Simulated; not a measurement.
# Cu3B2: a trial structure relaxed, part 3 of 3

Where does this trial cell of Cu3B2 go when cell and atoms are let free?

DFT PBE, scalar-relativistic, plane waves, PAW.

**4. Final relaxation**

The end of the coarse run is made exact in the group found at a tolerance of 0.06 Å and reduced to its primitive cell.

Contents of input.yaml:

```yaml
crystal:
  lattice:
    - [4.2165701594, 0.0, 0.0]
    - [-2.1082850797, 3.6516568748, 0.0]
    - [0.0, 0.0, 5.3381565281]
  atoms:
    - { symbol: Cu, position: [0.3333333333, 0.6666666667, 0.5] }
    - { symbol: Cu, position: [0.6666666667, 0.3333333333, 0.5] }
    - { symbol: Cu, position: [0.0, 0.0, 0.5] }
    - { symbol: B, position: [0.0, 0.0, 0.8478633562] }
    - { symbol: B, position: [0.0, 0.0, 0.1521366438] }
basis:
  ecutwfc: 420
kpoints:
  mp_grid: { grid: [12, 12, 8] }
hamiltonian:
  xc: pbe
scf:
  occupations: { method: gaussian, width: 0.1 }
output:
  forces: true
  stress: true
  eigenvalues: true
  write_density: true
  write_potential: true
  elf: true
  volumetric_format: npy
relax:
  adjacent_minimum: "off"
  f_tol: 0.01
  max_steps: 80
  cell: { stress_tol: 0.05 }
```

On the command line:

```console
$ dft run input.yaml --threads 1 --pin off --max-ram 2560MiB --backend cpu --events-out ev --progress --plain --runs-dir out
```

What it wrote:

```text
Warning: RAYON_NUM_THREADS=1 ignored (pool sized by the plan → 1); use --threads N
Engine: dft, x86_64-unknown-linux-gnu
Pseudopotentials: kind: paw
Pseudopotential: Cu, paw, valence charge 19, recommended cutoff 420 eV (normal), Cu.paw
Pseudopotential: B, paw, valence charge 3, recommended cutoff 420 eV (normal), B.paw
Functional definition: PBE
  parameter kappa = 0.804
  parameter beta = 0.06672455060314922
  exchange = pbe_x(kappa = kappa, mu = beta*pi^2/3)
  correlation = pbe_c(beta = beta)
Crystal: 5 atoms, lattice volume = 82.194 Å³
Basis set: ecut = 420 eV, 1595 PW (Γ), exchange–correlation on 60×60×72 points (8 copies of the dense FFT grid, shifted against one another)
Bands: 38, of which v1, the nominal top of the filled ones, is band 32 counted from 1 (31 counted from 0)
Symmetry: 24 space group operations
Space group: P6/mmm (ITA 191), of the structure as read, at distance tolerance 4.3e-5 Å
k-points: 95 of 1152
Non-local potential: Cu, projectors of the file, l = 0: 3, l = 1: 2, l = 2: 3, l = 3: 1
Non-local potential: B, projectors of the file, l = 0: 2, l = 1: 2, l = 2: 1
PAW form: soft (Blöchl's): semilocal exchange-correlation on the pseudo side does not see the compensation charge
PAW one-centre angular grid: Cu, 590 points (default); XC on 64 Gauss nodes
PAW one-centre angular grid: B, 110 points (default); XC on 64 Gauss nodes
Initial density: superposition of atomic densities (neutral atoms: chi_scale 0, normalization atom), corrected by the library's trained network
Initial wavefunctions: pseudopotential atomic-orbital guess
Functional: x = pbe(κ = 0.804, μ = 0.2195149727645171), c = pbe(β = 0.06672455060314922)
SCF iter   1: F=—  HF=-20181.853597 eV  |F-HF|=—  |Δ(HF+E_count)|=         —  Δρ=1.32e-2  dr2=1.85e-1  ethr=1.77e-3  ⟨swp⟩=5.3  Hψ=13688  notcnv=0
preconditioner: auto → LDOS  [metal: Δε(μ)=0.016 eV  Ē_g=7.067 eV  σ=0.100 eV  W_gap=0.09  n_scr=22 (ndim 8)  ℏωp=25.6 eV  f_vac=0.188  D(μ)=2.14/eV (n_scr^D=20)  β→1.0]
SCF iter   2: F=—  HF=-20181.852796 eV  |F-HF|=—  |Δ(HF+E_count)|=   8.01e-4  Δρ=2.03e-2  dr2=1.87e-1  ethr=2.93e-4  ⟨swp⟩=2.0  Hψ=7837  notcnv=0  defer=143
SCF iter   3: F=—  HF=-20181.822163 eV  |F-HF|=—  |Δ(HF+E_count)|=   3.06e-2  Δρ=8.79e-3  dr2=3.97e-2  ethr=2.93e-4  ⟨swp⟩=2.0  Hψ=6932  notcnv=0  defer=143
SCF iter   4: F=—  HF=-20181.816093 eV  |F-HF|=—  |Δ(HF+E_count)|=   6.07e-3  Δρ=3.10e-3  dr2=5.46e-3  ethr=6.30e-5  ⟨swp⟩=2.0  Hψ=4823  notcnv=0  defer=139
SCF iter   5: F=—  HF=-20181.815551 eV  |F-HF|=—  |Δ(HF+E_count)|=   5.42e-4  Δρ=1.05e-3  dr2=4.79e-4  ethr=8.66e-6  ⟨swp⟩=2.0  Hψ=4967  notcnv=0  defer=139
SCF iter   6: F=—  HF=-20181.815500 eV  |F-HF|=—  |Δ(HF+E_count)|=   5.09e-5  Δρ=1.77e-4  dr2=1.83e-5  ethr=7.61e-7  ⟨swp⟩=2.0  Hψ=5086  notcnv=0  defer=139
SCF iter   7: F=—  HF=-20181.815524 eV  |F-HF|=—  |Δ(HF+E_count)|=   2.32e-5  Δρ=6.27e-5  dr2=2.38e-6  ethr=2.90e-8  ⟨swp⟩=2.0  Hψ=5258  notcnv=0  defer=139
SCF iter   8: F=-20181.815524 eV  HF=-20181.815524 eV  |F-HF|=3.72e-8  |Δ(HF+E_count)|=   1.25e-7  Δρ=6.56e-6  dr2=2.12e-8  ethr=1.59e-10  ⟨swp⟩=10.6  Hψ=25799  notcnv=0
SCF 1 converged in 8 iterations: F = -20181.815524 eV  dr2 = 2.12e-8
relax step   1: F+E_penalty+E_count = -20181.81552379 eV  Δ(F+E_penalty+E_count) = +0.000e0 eV  max|allowed force component| = 1.029e-1 eV/Å  Δτ_max = 0.0000 Å  P = +0.001 GPa  Ω = 82.194 Å³  (8 SCF iters, dr2 threshold 1.00e-7 eV, accepted)
Crystal: 5 atoms, lattice volume = 82.173 Å³
Initial density: handed on by an earlier stage of this run
Initial wavefunctions: those handed on with the density
iter 1 solved again at ethr=4.62e-8 eV; its pass at ethr=3.10e-3 eV (dr2=2.91e-5 eV) is discarded
SCF iter   1: F=—  HF=-20181.815741 eV  |F-HF|=—  |Δ(HF+E_count)|=         —  Δρ=1.85e-4  dr2=3.02e-5  ethr=4.62e-8  ⟨swp⟩=2.5  Hψ=14967  notcnv=0
preconditioner: auto → LDOS  [metal: Δε(μ)=0.037 eV  Ē_g=6.993 eV  σ=0.100 eV  W_gap=0.20  n_scr=22 (ndim 8)  ℏωp=25.6 eV  f_vac=0.192  D(μ)=2.20/eV (n_scr^D=20)  β→1.0]
SCF iter   2: F=—  HF=-20181.815738 eV  |F-HF|=—  |Δ(HF+E_count)|=   2.64e-6  Δρ=1.39e-4  dr2=8.86e-6  ethr=4.62e-8  ⟨swp⟩=2.0  Hψ=5318  notcnv=0
SCF iter   3: F=—  HF=-20181.815739 eV  |F-HF|=—  |Δ(HF+E_count)|=   9.34e-7  Δρ=1.55e-4  dr2=1.18e-5  ethr=1.41e-8  ⟨swp⟩=2.0  Hψ=6576  notcnv=0
SCF iter   4: F=—  HF=-20181.815737 eV  |F-HF|=—  |Δ(HF+E_count)|=   1.95e-6  Δρ=4.80e-5  dr2=1.16e-6  ethr=1.41e-8  ⟨swp⟩=2.0  Hψ=4260  notcnv=0
SCF iter   5: F=-20181.815737 eV  HF=-20181.815737 eV  |F-HF|=7.98e-8  |Δ(HF+E_count)|=   1.64e-7  Δρ=1.29e-5  dr2=7.53e-8  ethr=7.94e-10  ⟨swp⟩=8.8  Hψ=24213  notcnv=0
SCF 2 converged in 5 iterations: F = -20181.815737 eV  dr2 = 7.53e-8
relax step   2: F+E_penalty+E_count = -20181.81573686 eV  Δ(F+E_penalty+E_count) = -2.131e-4 eV  max|allowed force component| = 4.800e-2 eV/Å  Δτ_max = 0.0010 Å  P = +0.008 GPa  Ω = 82.173 Å³  energy of the carried Pulay correction = +1.307e-5 eV  (5 SCF iters, dr2 threshold 5.00e-7 eV, accepted)
Crystal: 5 atoms, lattice volume = 82.159 Å³
iter 1 solved again at ethr=1.91e-8 eV; its pass at ethr=3.10e-3 eV (dr2=1.20e-5 eV) is discarded
SCF iter   1: F=—  HF=-20181.815817 eV  |F-HF|=—  |Δ(HF+E_count)|=         —  Δρ=1.72e-4  dr2=1.37e-5  ethr=1.91e-8  ⟨swp⟩=2.1  Hψ=15073  notcnv=0
preconditioner: auto → LDOS  [metal: Δε(μ)=0.039 eV  Ē_g=6.993 eV  σ=0.100 eV  W_gap=0.21  n_scr=22 (ndim 8)  ℏωp=25.6 eV  f_vac=0.192  D(μ)=2.19/eV (n_scr^D=20)  β→1.0]
SCF iter   2: F=—  HF=-20181.815819 eV  |F-HF|=—  |Δ(HF+E_count)|=   2.27e-6  Δρ=2.12e-4  dr2=2.09e-5  ethr=1.91e-8  ⟨swp⟩=2.0  Hψ=6595  notcnv=0
SCF iter   3: F=—  HF=-20181.815817 eV  |F-HF|=—  |Δ(HF+E_count)|=   2.34e-6  Δρ=1.25e-4  dr2=7.77e-6  ethr=1.91e-8  ⟨swp⟩=2.0  Hψ=6561  notcnv=0
SCF iter   4: F=—  HF=-20181.815816 eV  |F-HF|=—  |Δ(HF+E_count)|=   1.31e-6  Δρ=4.34e-5  dr2=9.44e-7  ethr=1.23e-8  ⟨swp⟩=2.0  Hψ=4158  notcnv=0
SCF iter   5: F=-20181.815816 eV  HF=-20181.815816 eV  |F-HF|=3.41e-8  |Δ(HF+E_count)|=   1.55e-7  Δρ=8.88e-6  dr2=3.33e-8  ethr=2.29e-10  ⟨swp⟩=6.8  Hψ=24033  notcnv=0
SCF 3 converged in 5 iterations: F = -20181.815816 eV  dr2 = 3.33e-8
relax step   3: F+E_penalty+E_count = -20181.81581555 eV  Δ(F+E_penalty+E_count) = -7.869e-5 eV  max|allowed force component| = 1.594e-5 eV/Å  Δτ_max = 0.0009 Å  P = -0.002 GPa  Ω = 82.159 Å³  energy of the carried Pulay correction = +2.153e-5 eV  (5 SCF iters, dr2 threshold 1.44e-7 eV, accepted)
Initial wavefunctions: pseudopotential atomic-orbital guess (no wavefunctions were taken with the density)
iter 1 solved again at ethr=8.97e-8 eV; its pass at ethr=3.10e-3 eV (dr2=5.65e-5 eV) is discarded
SCF iter   1: F=—  HF=-20181.815795 eV  |F-HF|=—  |Δ(HF+E_count)|=         —  Δρ=9.61e-6  dr2=3.38e-8  ethr=8.97e-8  ⟨swp⟩=3.3  Hψ=21853  notcnv=0
preconditioner: auto → LDOS  [metal: Δε(μ)=0.039 eV  Ē_g=6.994 eV  σ=0.100 eV  W_gap=0.21  n_scr=22 (ndim 8)  ℏωp=25.6 eV  f_vac=0.192  D(μ)=2.19/eV (n_scr^D=20)  β→1.0]
SCF iter   2: F=—  HF=-20181.815796 eV  |F-HF|=—  |Δ(HF+E_count)|=   1.32e-6  Δρ=2.89e-5  dr2=3.81e-7  ethr=5.36e-11  ⟨swp⟩=3.0  Hψ=8198  notcnv=0
SCF iter   3: F=—  HF=-20181.815796 eV  |F-HF|=—  |Δ(HF+E_count)|=   8.44e-8  Δρ=3.12e-6  dr2=5.99e-9  ethr=5.36e-11  ⟨swp⟩=2.0  Hψ=6597  notcnv=0
SCF iter   4: F=—  HF=-20181.815796 eV  |F-HF|=—  |Δ(HF+E_count)|=  3.75e-10  Δρ=1.92e-6  dr2=1.80e-9  ethr=9.51e-12  ⟨swp⟩=2.0  Hψ=4691  notcnv=0
SCF iter   5: F=—  HF=-20181.815796 eV  |F-HF|=—  |Δ(HF+E_count)|=  2.00e-10  Δρ=8.46e-7  dr2=3.57e-10  ethr=2.86e-12  ⟨swp⟩=2.0  Hψ=5269  notcnv=0
SCF iter   6: F=-20181.815796 eV  HF=-20181.815796 eV  |F-HF|=4.37e-11  |Δ(HF+E_count)|=  3.64e-11  Δρ=2.15e-7  dr2=2.41e-11  ethr=1.00e-12  ⟨swp⟩=5.0  Hψ=16920  notcnv=0
SCF 4 converged in 6 iterations: F = -20181.815796 eV  dr2 = 2.41e-11
relax step   4: F+E_penalty+E_count = -20181.81579625 eV  Δ(F+E_penalty+E_count) = +1.929e-5 eV  max|allowed force component| = 1.133e-4 eV/Å  Δτ_max = 0.0000 Å  P = -0.002 GPa  Ω = 82.159 Å³  stress off target by 2.13e-3 GPa  SCF on the basis re-selected at this cell (its energy is not comparable with the rows above)  (6 SCF iters)
basis re-selected at this cell: Δ(F+E_penalty+E_count) = +1.929e-5 eV, ΔP = +0.001 GPa vs the last step (what re-selecting the basis moved, of the pressure what is left beyond the Pulay correction that the steps carried, after the strain that the cell walked since its last selection, with what the two solves' SCF thresholds leave and, on support functions, any second-order correction that the steps lacked; it is no measure of the basis error at this ecutwfc). This SCF's stress stands 2.13e-3 GPa from its target on what of the cell is left free (relax.cell.stress_tol is 5.00e-2 GPa) and its largest allowed force component is 1.13e-4 eV/Å (relax.f_tol is 1.00e-2 eV/Å): within both
SCF converged after 6 iterations
Free energy (F): -20181.815796 eV
Harris-Foulkes:  -20181.815796 eV  (|F-HF|=4.37e-11)
Internal energy: -20181.804845 eV  (E = F + TS)
E sigma→0 (E₀):  -20181.810321 eV
Entropy (-TS):   -0.010951 eV (-2.190 meV/atom)
Fermi energy:    6.873354 eV
--- Per-component energies (eV) ---
  E_band       = -1614.984463
  E_kinetic    = 981.033953
  E_local      = -20335.271141  (includes V_loc(G=0)·N_el)
  E_nonlocal   = 1191.781668
  E_hartree    = 9157.101936
  E_xc         = -326.522506
  E_vxc        = -414.229763  (∫ρ·V_xc dr)
  E_paw        = -5141.121886  (= ΣΔE_a)
  E_vpaw       = -1352.503698  (= ΣTr[D̂ρ^β])
  E_aug_tail   = 0.000903  (compensation charges beyond the density's cutoff)
  E_ewald      = -5708.807772
  E_smearing   = -0.010951  (= −TS)
  E_closure    = -0.000000  (closes the sum)
  Σ components = -20181.815796   (vs F -20181.815796, Δ=0.00e0)
--- Forces (eV/Å), atoms counted from 1 ---
  atom   1  Cu     0.00000000    -0.00000000    -0.00000000
  atom   2  Cu    -0.00000000     0.00000000     0.00000000
  atom   3  Cu     0.00000000     0.00000000     0.00000000
  atom   4  B     -0.00000000    -0.00000000    -0.00011331
  atom   5  B      0.00000000     0.00000000     0.00011331
  max |Σ_I F_I| component: 4.63e-18 eV/Å
--- Stress (GPa, compression-positive) ---
       -0.002128       0.000000      -0.000000
        0.000000      -0.002128      -0.000000
       -0.000000      -0.000000      -0.001483
  P = ⅓ Tr σ = -0.0019 GPa (-0.019 kbar)
--- Band table (eV; the first three rows and the last of 95) ---
  k-point 0: bands = ["-106.7043", "-104.9700", "-104.9561", "-64.3320", "-63.8883", "-63.8883", "-62.4899", "-62.4899", "-62.4206", "-62.4206", "-62.1401", "-62.1267", "-2.0177", "1.0531", "2.0342", "2.9026", "2.9662", "2.9662", "3.2603", "3.2603", "3.9979", "3.9979", "4.4408", "4.4408", "4.6376", "4.6376", "5.0125", "5.4676", "5.5080", "5.5080", "7.4324", "7.4324", "10.7175", "12.3229", "12.3229", "12.8602", "12.8602", "12.8655"]
  k-point 1: bands = ["-106.7043", "-104.9700", "-104.9561", "-64.3320", "-63.8883", "-63.8883", "-62.4899", "-62.4899", "-62.4206", "-62.4206", "-62.1401", "-62.1267", "-1.9499", "0.8230", "1.7994", "2.9500", "2.9500", "3.2607", "3.2607", "3.4026", "4.0106", "4.0106", "4.4409", "4.4409", "4.6364", "4.6364", "5.0196", "5.4693", "5.5067", "5.5067", "7.5050", "7.5050", "10.6472", "11.9126", "11.9126", "12.3108", "12.8960", "12.8960"]
  k-point 2: bands = ["-106.7043", "-104.9700", "-104.9561", "-64.3320", "-63.8883", "-63.8883", "-62.4899", "-62.4899", "-62.4206", "-62.4206", "-62.1401", "-62.1267", "-1.7477", "0.2469", "1.6582", "2.9127", "2.9127", "3.2615", "3.2615", "4.0393", "4.0393", "4.1836", "4.4412", "4.4412", "4.6334", "4.6334", "5.0447", "5.4732", "5.5036", "5.5036", "7.7032", "7.7032", "10.4076", "11.1979", "11.1979", "11.8489", "12.9879", "12.9879"]
  k-point 94: bands = ["-106.7042", "-104.9631", "-104.9631", "-64.3320", "-63.8879", "-63.8879", "-62.4969", "-62.4550", "-62.4550", "-62.4153", "-62.1334", "-62.1334", "-0.5421", "0.4596", "2.4535", "2.4535", "2.5215", "2.6021", "2.6021", "4.0966", "4.5655", "4.5806", "4.5806", "5.0656", "5.0656", "5.2093", "5.2093", "5.3049", "5.3049", "5.5590", "5.6956", "6.6508", "6.7727", "6.7727", "12.3071", "13.1600", "13.1600", "13.7201"]
--- Relaxed structure (3 steps of the walk, 3 accepted, 1 SCFs on fresh bases) ---
  F+E_penalty+E_count = -20181.81579625 eV   max|allowed force component| = 1.133e-4 eV/Å   (the final SCF, on the basis selected at the relaxed cell)
  cell:  # Å, volume = 82.1593 Å³
    - [4.214178876638129, 4.980676669642026e-34, -1.5564614592631332e-35]
    - [-2.1070894383190644, 3.6495859632603875, -3.49684911841019e-33]
    - [-1.970472347310501e-35, -5.123228103007302e-33, 5.341956751827541]
  atoms:
    - { symbol: Cu, position: [0.3333333333333333, 0.6666666666666667, 0.49999999999999994] }
    - { symbol: Cu, position: [0.6666666666666667, 0.3333333333333333, 0.49999999999999994] }
    - { symbol: Cu, position: [6.341063940300242e-36, -4.065472331278749e-36, 0.49999999999999994] }
    - { symbol: B, position: [-1.7514882510840133e-36, 2.1618423815650266e-35, 0.8482193193393422] }
    - { symbol: B, position: [4.604503815213619e-36, -1.1344865356878882e-35, 0.15178068066065756] }
```

It took 58 s on 1 thread of Intel Xeon Platinum 8223CL at 3.00GHz (Skylake/Cascade Lake), shared host; peak memory 0.53 GiB.

The steps of the relaxation:

```csv
step,E - E(step 1) (eV/cell),largest force component (eV/Å),pressure (GPa),volume (Å³)
1,0.0000,0.1029,0.00,82.19
2,-0.0002,0.0480,0.01,82.17
3,-0.0003,0.0000,0.00,82.16
4,-0.0003,0.0001,0.00,82.16
```

Step 1 is the start. Step 4 repeats the geometry before it on a plane-wave basis chosen anew for that cell, so its energy need not be comparable with the rows above.

|  | before | after | change |
| --- | --- | --- | --- |
| a (Å) | 4.217 | 4.214 | -0.1 % |
| b (Å) | 4.217 | 4.214 | -0.1 % |
| c (Å) | 5.338 | 5.342 | +0.1 % |
| volume (Å³/atom) | 16.44 | 16.43 | 0.0 % |
| shortest distance (Å) | 1.624 | 1.622 | -0.2 % |
| space group (0.01 Å) | P6/mmm | P6/mmm | same |

Forces and stress were held to the start's 24 operations: a distortion of lower symmetry was not tested.

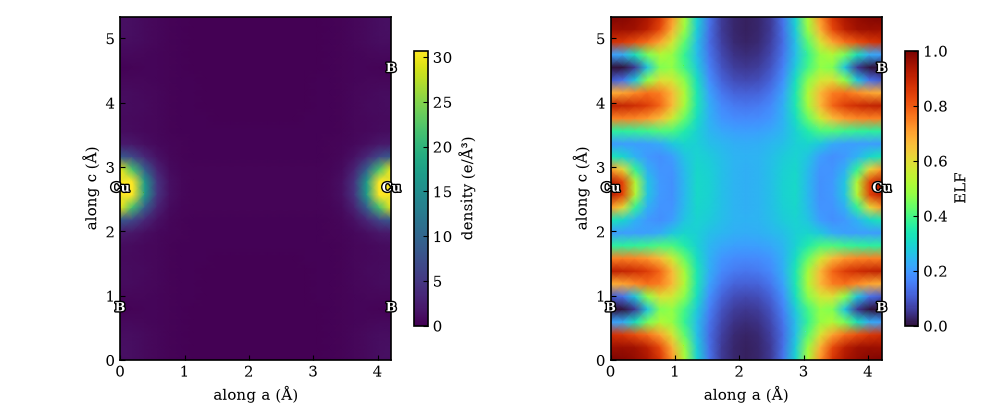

Density (left) and ELF (right) in a lattice plane of the grid's cell (edges 4.21 and 5.34 Å, at 0.000 of the third edge), which holds Cu and B. Only atoms in the plane are labelled; the density scale stops at 30.71 e/Å³. Both are smooth fields of the valence electrons: close to the nuclei they are not physical.

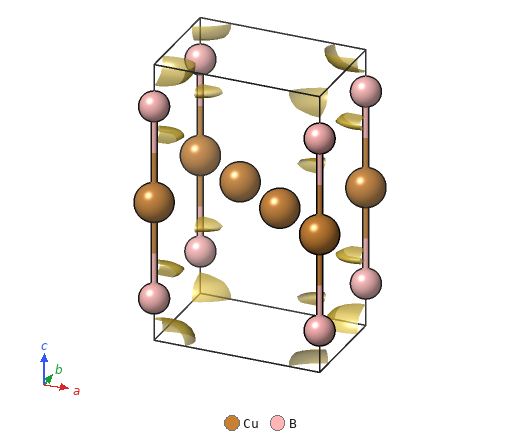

Surface of ELF = 0.85, drawn in one cell.

The highest ELF values outside the cores: 1.00 on the B–B line, 0.8 Å from B; 0.91 in the shell around B, 0.6 Å from B.

**5. Summary of results**

The summary covers parts 1 to 3. Changes of volume or cell count from the first structure of part 1.

| quantity | value |
| --- | --- |
| symmetry at the end (tolerance 0.05 Å) | space group P6/mmm (No. 191) |
| conventional cell | a = 4.214 Å, b = 4.214 Å, c = 5.342 Å, α = 90.00°, β = 90.00°, γ = 120.00° |
| volume | 16.43 Å³/atom |
| energy over the elements | +1.11 eV/atom |
| gap on the mesh | none (metal) |

**Reading.** The space group P6/mmm (No. 191) is kept, and the volume per atom grows by 86.6 % from the first guess. With a positive formation energy it can't be a ground state. No finished test with a distortion of lower symmetry is shown, so the end may be a saddle point. Where forces pass 15 eV/Å atoms stand far too close, the PAW spheres overlap strongly and those numbers are rough.
